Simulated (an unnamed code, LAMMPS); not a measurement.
# Molecular dynamics of amorphous 73P2O5-20PbO-7Al2O3 (mol %) (88 atoms), part 2 of 3

How do the atoms of amorphous 73P2O5-20PbO-7Al2O3 (mol %) (88 atoms) move, and what local order do they keep?

unnamed code; Kohn-Sham DFT, LDA, PAW (set soft_2), plane waves.

The cell: 22 P, 3 Pb, 2 Al and 61 O. The quench rate of 10 K/ps far exceeds what a furnace or splat quench reaches. The starting topology of bonds comes from the classical model. Sampling is at Γ alone, for a cell whose shortest periodic width is 11 Å. No spin–orbit coupling is included.

So far. Step 3 (Single point at the start): The r.m.s. force component of 1.4 eV/Å sets the starting point.

## Step 4: Dynamics at 900 K

A Langevin thermostat couples each atom to a heat bath, at the price of damped dynamics. The time step is 1.0 fs.

Contents of input.yaml:

```yaml
crystal:
  lattice:
    - [10.77554, 0.0, 0.0]
    - [0.0, 10.77554, 0.0]
    - [0.0, 0.0, 10.77554]
  atoms:
    [... the 88 atom lines of step 3 ...]
kpoints:
  mp_grid: { grid: [1, 1, 1] }
hamiltonian:
  xc: lda
scf:
  occupations: { method: fermi_dirac, width: 0.025 }
output:
  forces: true
md:
  timestep: 1.0
  n_steps: 182
  ensemble: nvt_langevin
  temperature: 900
  initial_velocities: maxwell_boltzmann
  seed: 2083
```

Launch:

```console
> dft run input.yaml --threads 4 --pin off --max-ram 8192MiB --backend cpu --events-out ev --progress --plain --runs-dir out
```

Numbers of over 12 decimals in the logs are rounded to 6 here.

What it wrote:

```text
Warning: md: disabling space-group detection — thermal motion breaks the input geometry's symmetry, so no spatial operation reduces the k-mesh or symmetrises the density; time reversal is kept, so that k and −k are solved as one point where they differ and the mesh holds both, and exact exchange and, on two spinor components, a DFT+U term hold to it where the run has them: [...]
[...]
Crystal: 88 atoms, lattice volume = 1251.172 Å³
Basis set: ecut = 420 eV, 24405 PW (Γ)
Bands: 350, of which v1, the nominal top of the filled ones, is band 262 counted from 1 (261 counted from 0)
Symmetry: 1 space group operations
k-points: 1
[...]
SCF iter   1: F=—  HF=-85690.242348 eV  |F-HF|=—  |Δ(HF+E_count)|=         —  Δρ=1.26e-2  dr2=1.91e0  ethr=1.77e-3  ⟨swp⟩=7.0  Hψ=1838  notcnv=0  defer=66
[...]
SCF iter  11: F=-85689.650517 eV  HF=-85689.650517 eV  |F-HF|=2.20e-8  |Δ(HF+E_count)|=   8.18e-8  Δρ=1.96e-6  dr2=4.11e-8  ethr=1.68e-11  ⟨swp⟩=5.0  Hψ=1136  notcnv=0
SCF 1 converged in 11 iterations: F = -85689.650517 eV  dr2 = 4.11e-8
[...]
md step     0: t =     0.00 fs  T =   889.8 K  F+E_penalty+E_count = -85689.65051657 eV  E_kin = 10.121058 eV  (11 SCF iters)
[... from here on, the SCF cycles and remarks between the steps are left out ...]
md step     1: t =     1.00 fs  T =   881.3 K  F+E_penalty+E_count = -85689.45444850 eV  E_kin = 10.025023 eV  (9 SCF iters)
md step     2: t =     2.00 fs  T =   839.5 K  F+E_penalty+E_count = -85689.23378383 eV  E_kin = 9.549703 eV  (9 SCF iters)
md step     3: t =     3.00 fs  T =   832.6 K  F+E_penalty+E_count = -85688.99888140 eV  E_kin = 9.470461 eV  (9 SCF iters)
md step     4: t =     4.00 fs  T =   802.4 K  F+E_penalty+E_count = -85688.76347492 eV  E_kin = 9.127042 eV  (9 SCF iters)
md step     5: t =     5.00 fs  T =   814.0 K  F+E_penalty+E_count = -85688.53388993 eV  E_kin = 9.259717 eV  (7 SCF iters)
md step     6: t =     6.00 fs  T =   791.7 K  F+E_penalty+E_count = -85688.31135420 eV  E_kin = 9.005885 eV  (7 SCF iters)
md step     7: t =     7.00 fs  T =   784.1 K  F+E_penalty+E_count = -85688.13518225 eV  E_kin = 8.919516 eV  (7 SCF iters)
md step     8: t =     8.00 fs  T =   771.6 K  F+E_penalty+E_count = -85688.04859526 eV  E_kin = 8.776833 eV  (7 SCF iters)
md step     9: t =     9.00 fs  T =   783.4 K  F+E_penalty+E_count = -85688.03539046 eV  E_kin = 8.911228 eV  (7 SCF iters)
md step    10: t =    10.00 fs  T =   778.8 K  F+E_penalty+E_count = -85688.07144763 eV  E_kin = 8.859136 eV  (9 SCF iters)
md step    11: t =    11.00 fs  T =   760.0 K  F+E_penalty+E_count = -85688.14174402 eV  E_kin = 8.644403 eV  (7 SCF iters)
md step    12: t =    12.00 fs  T =   753.5 K  F+E_penalty+E_count = -85688.23890118 eV  E_kin = 8.571046 eV  (7 SCF iters)
md step    13: t =    13.00 fs  T =   780.0 K  F+E_penalty+E_count = -85688.37150170 eV  E_kin = 8.871996 eV  (7 SCF iters)
md step    14: t =    14.00 fs  T =   790.5 K  F+E_penalty+E_count = -85688.52867379 eV  E_kin = 8.991781 eV  (7 SCF iters)
md step    15: t =    15.00 fs  T =   820.4 K  F+E_penalty+E_count = -85688.67752036 eV  E_kin = 9.332328 eV  (7 SCF iters)
md step    16: t =    16.00 fs  T =   832.7 K  F+E_penalty+E_count = -85688.76854655 eV  E_kin = 9.471790 eV  (7 SCF iters)
md step    17: t =    17.00 fs  T =   838.5 K  F+E_penalty+E_count = -85688.77458392 eV  E_kin = 9.537774 eV  (7 SCF iters)
md step    18: t =    18.00 fs  T =   865.3 K  F+E_penalty+E_count = -85688.68597387 eV  E_kin = 9.842513 eV  (7 SCF iters)
md step    19: t =    19.00 fs  T =   832.9 K  F+E_penalty+E_count = -85688.49802079 eV  E_kin = 9.474489 eV  (7 SCF iters)
md step    20: t =    20.00 fs  T =   808.6 K  F+E_penalty+E_count = -85688.20936772 eV  E_kin = 9.197813 eV  (9 SCF iters)
md step    21: t =    21.00 fs  T =   761.3 K  F+E_penalty+E_count = -85687.87188174 eV  E_kin = 8.660238 eV  (7 SCF iters)
md step    22: t =    22.00 fs  T =   740.0 K  F+E_penalty+E_count = -85687.57546055 eV  E_kin = 8.417569 eV  (7 SCF iters)
md step    23: t =    23.00 fs  T =   714.9 K  F+E_penalty+E_count = -85687.34154389 eV  E_kin = 8.131916 eV  (7 SCF iters)
[...]
md step   175: t =   175.00 fs  T =   922.1 K  F+E_penalty+E_count = -85689.20594187 eV  E_kin = 10.488965 eV  (7 SCF iters)
md step   176: t =   176.00 fs  T =   923.6 K  F+E_penalty+E_count = -85689.03645754 eV  E_kin = 10.505500 eV  (7 SCF iters)
md step   177: t =   177.00 fs  T =   911.0 K  F+E_penalty+E_count = -85688.92367637 eV  E_kin = 10.362565 eV  (7 SCF iters)
md step   178: t =   178.00 fs  T =   910.4 K  F+E_penalty+E_count = -85688.88634628 eV  E_kin = 10.356234 eV  (7 SCF iters)
md step   179: t =   179.00 fs  T =   900.0 K  F+E_penalty+E_count = -85688.94880075 eV  E_kin = 10.237658 eV  (7 SCF iters)
md step   180: t =   180.00 fs  T =   944.1 K  F+E_penalty+E_count = -85689.11604677 eV  E_kin = 10.738712 eV  (9 SCF iters)
md step   181: t =   181.00 fs  T =   962.4 K  F+E_penalty+E_count = -85689.33100232 eV  E_kin = 10.947092 eV  (7 SCF iters)
md step   182: t =   182.00 fs  T =   984.1 K  F+E_penalty+E_count = -85689.53315304 eV  E_kin = 11.194045 eV  (9 SCF iters)
SCF converged after 9 iterations
Free energy (F): -85689.533153 eV
[...]
Internal energy: -85689.533153 eV  (E = F + TS)
E sigma→0 (E₀):  -85689.533153 eV
Fermi energy:    4.584844 eV
[...]
--- Forces (eV/Å), atoms counted from 1 ---
  atom   1  P      0.48285307     3.47157502    -1.58399103
  atom   2  P     -2.25995435    -0.77325801     0.10656621
  atom   3  P     -0.27291696    -1.25547971     3.86636354
  atom   4  P      1.39124163     0.17594717    -0.68674287
  atom   5  P      1.98391399     1.96618231    -1.23508209
  atom   6  P     -2.46211923     1.04722241    -2.84283252
  atom   7  P      0.99470030     2.24837590    -2.08255745
  atom   8  P     -1.90197599    -3.29567658    -3.36485484
  atom   9  P      0.07440465     3.33545202    -1.62847967
  atom  10  P      4.38420607    -0.81278180     0.34019954
  atom  11  P      2.04170516    -1.72164952    -1.82203281
  atom  12  P     -3.30480125     0.24097825    -2.40137984
  atom  13  P      2.11856675     1.00175813    -0.82591366
  atom  14  P     -4.36426013    -0.17859190    -1.24469185
[...]
atom  87  O     -1.31417621    -0.08682204     0.91732341
  atom  88  O     -3.49893822     0.22669920     1.40852150
  max |Σ_I F_I| component: 5.36e-5 eV/Å
--- MD trajectory: 182 steps, t = 0.0 → 182.0 fs ---
  final state: T = 984.1 K   F+E_penalty+E_count = -85689.53315304 eV   E_kin = 11.194045 eV
```

The job ended after 24 min (4 threads of Arm Neoverse V2, shared host; peak memory 1.5 GiB).

The program notes that it switched symmetry off.

The trajectory, sampled:

```
time (fs)  T (K)  potential (meV/atom)
      0.0    890                   0.0
     12.0    754                  16.0
     24.0    701                  28.3
     36.0    712                  34.2
     49.0    905                  12.2
     61.0    881                   5.2
     73.0    906                   1.4
     85.0    918                   3.6
     97.0    841                  12.0
    109.0    908                   1.6
    121.0    773                  21.7
    133.0    935                  -2.5
    146.0    893                   1.4
    158.0    931                  -3.2
    170.0    960                  -8.2
    182.0    984                   1.3
```

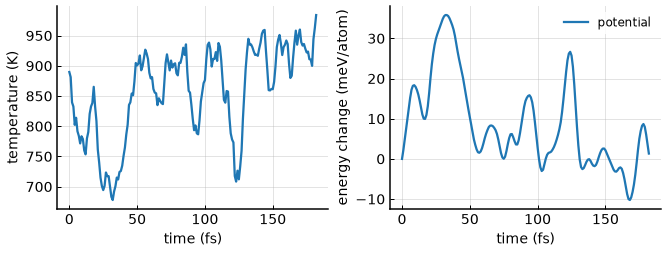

Temperature and energies against time.

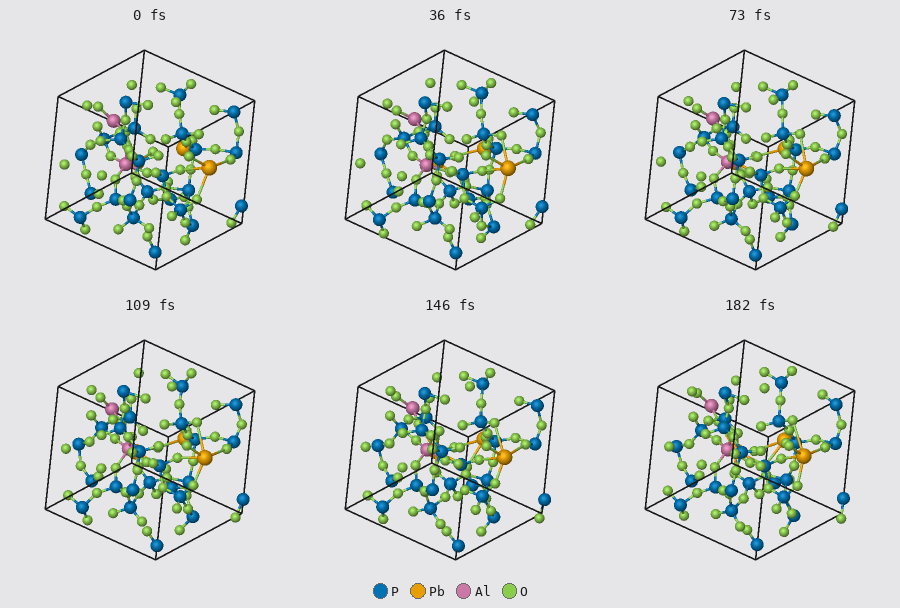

6 frames of the run. Bonds to atoms that aren't drawn are left out.

Mean square displacement from the first frame to the last: P 0.15 Å², Pb 0.092 Å², Al 0.25 Å², O 0.41 Å².

The mean square displacement by time lag:

```
time lag (fs)  Al (Å²)  O (Å²)   P (Å²)  Pb (Å²)
          1.0   1.0e-4  1.3e-4   6.9e-5   8.5e-6
         12.0   0.0131  0.0159  0.00797  0.00117
         23.0   0.0353  0.0436   0.0201  0.00409
         34.0   0.0518  0.0731   0.0314  0.00842
         46.0   0.0673   0.104   0.0418   0.0145
         57.0   0.0893   0.131   0.0509   0.0211
         68.0    0.118   0.160   0.0624   0.0282
         79.0    0.145   0.189   0.0751   0.0358
         91.0    0.169   0.221   0.0894   0.0446
```

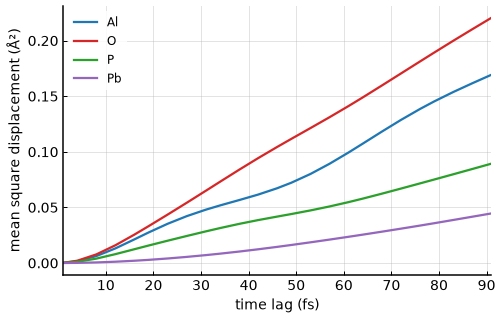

Mean square displacement against time lag.

Over the second half of 182 fs the temperature averages 888 K with swings of 65 K r.m.s. From first frame to last O has the largest mean square displacement, 0.41 Å² at the end; the farthest move is 1.24 Å. The run spans 0.18 ps, too short for its means to be equilibrium values.

## Step 5: Local order late in the run

The g(r) is a mean over the second half; what follows it is taken at the last frame.

Bonds before and after, by the cutoffs listed below:

```
pair  bonds before  bonds after  mean before (Å)  mean after (Å)  spread before (Å)  spread after (Å)
 O-P            90           89            1.559           1.568              0.053             0.103
O-Al             8            8            1.774           1.786              0.035             0.103
```

Density 3.10 g/cm³, 14.22 Å³ an atom.

Mean of 15 frames. Pair distribution functions g(r), in bins of 0.2 Å:

```
r (Å)  total   O-O   O-P  O-Pb  O-Al   P-P  P-Pb
 1.30   0.04  0.00  0.10  0.00  0.00  0.00  0.00
 1.50   3.39  0.00  9.75  0.00  0.11  0.00  0.00
 1.70   1.47  0.00  3.54  0.00  7.42  0.00  0.00
 1.90   0.17  0.00  0.24  0.00  2.83  0.00  0.00
 2.10   0.04  0.03  0.02  0.20  0.13  0.00  0.00
 2.30   0.64  1.17  0.02  1.41  0.00  0.00  0.00
 2.50   1.81  3.46  0.00  3.03  0.00  0.00  0.00
 2.70   1.05  1.92  0.12  1.30  0.04  0.24  0.00
 2.90   0.74  0.80  0.30  1.13  0.36  2.30  0.11
 3.10   0.88  0.78  0.63  0.20  0.50  3.33  0.31
 3.30   0.73  0.68  0.86  0.14  1.17  0.49  0.57
 3.50   0.75  0.61  1.10  0.33  0.87  0.23  1.38
 3.70   0.92  0.56  1.51  0.49  0.91  0.50  2.34
 3.90   1.21  0.75  1.99  0.66  2.09  0.14  2.69
 4.10   1.09  0.89  1.40  1.00  2.15  0.66  1.05
 4.30   1.07  1.07  0.92  1.79  1.33  1.37  0.85
 4.50   1.12  1.35  0.71  1.36  1.10  1.61  0.65
 4.70   1.08  1.33  0.65  1.41  0.81  1.34  1.56
 4.90   1.10  1.29  0.80  1.46  0.53  1.14  1.29
 5.10   0.97  1.02  0.91  1.25  0.61  0.75  1.11
 5.30   0.97  0.91  0.99  1.16  0.89  1.20  1.15
```

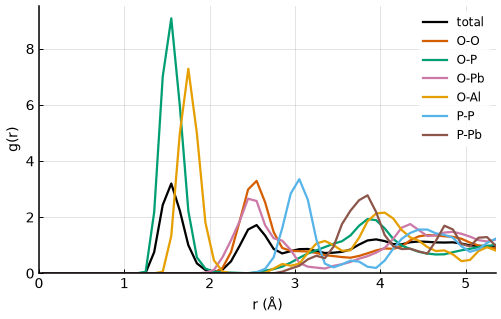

Pair distribution functions, lightly smoothed.

Bonds by pair of elements; cutoffs follow the first minimum of g(r), held within bounds set by covalent radii, and pairs that aren't listed don't count as bonded:

```
pair A-B  cutoff (Å)  bonds  mean length (Å)  spread (Å)  shortest (Å)  B about A  A about B
     O-P        2.11     89             1.57       0.103          1.39       1.46       4.04
    O-Pb        2.82     15             2.52       0.179          2.24      0.246          5
    O-Al        2.38      8             1.79       0.103          1.67      0.131          4
```

The cutoff for O-Pb falls short of the minimum of g(r), so counts run low and odd coordinations can be artefacts.

How many atoms have how many bonded neighbours:

```
element  mean   1   2  3   4  5  6
     Al     4   0   0  0   2  0  0
      O  1.84  12  47  2   0  0  0
      P  4.04   0   0  0  21  1  0
     Pb     5   0   0  0   1  1  1
```

Bond angles (no mean is given where the spread exceeds 20°):

```
 angle  count  mean (°)  spread (°)
 O-P-O    136       109        10.9
O-Pb-O     31         -           -
 P-O-P     28       142        16.2
P-O-Pb     15         -           -
O-Al-O     12       110         6.8
```

Oxygen atoms by the number of network formers (Si, P, Ge, B, Al, As, Ga) bound to them:

```
network formers bound to O  O atoms  per cent
                         0        0         0
                         1       25        41
                         2       36        59
```

Network units: each former by its oxygen neighbours and how many of them bridge to another former:

```
former  O neighbours  bridging O  atoms
     P             4           2      7
     P             4           3     10
     P             4           4      4
     P             5           4      1
    Al             4           4      2
```

Bond length by coordination (bonds to H left out):

```
element  coordination  atoms  mean bond length (Å)
      O             1     12                  1.45
      O             2     47                  1.72
      O             3      2                  2.07
      P             4     21                  1.56
      P             5      1                  1.65
     Pb             4      1                  2.39
     Pb             5      1                  2.57
     Pb             6      1                  2.56
```

Rings of the network by King's shortest-path rule, up to 12 atoms, one path for each pair of neighbours; H, halogens, alkali and alkaline-earth atoms are left out, and the last column divides by all other atoms, bonded or not:

```
ring size (atoms)  rings  per network atom
                4      1             0.011
                6      3             0.034
                8      4             0.045
               10      7              0.08
               12      9             0.102
```

First main peaks of g(r), for some of the pairs, lie near 2.5 Å (O-O), 1.5 Å (O-P), 2.5 Å (O-Pb), 1.8 Å (O-Al), 3.0 Å (P-P) and 3.9 Å (P-Pb). The O-P-O angle averages 109° with a spread of 11°. Counting bonds to P and Al alone, not to Pb, 59 % of the oxygens join two of these atoms and 41 % one. The commonest P unit has 4 oxygens, 3 of them shared with other formers (10 of 22 atoms). Rings of 12 atoms are the most common (38 % of those counted); sizes run from 4 to 12, where the search stops.

(Continued in part 3 of 3.)

[Logs are printed without paths, hosts, clocks, repeated set-up lines and the standing remarks that a program may print on its own settings, such as how far it seeks lower states.]

[Hosts, paths, dates, database ids (printed as entryN), source tags and the programs' standing remarks are cut or masked in the printed files.]
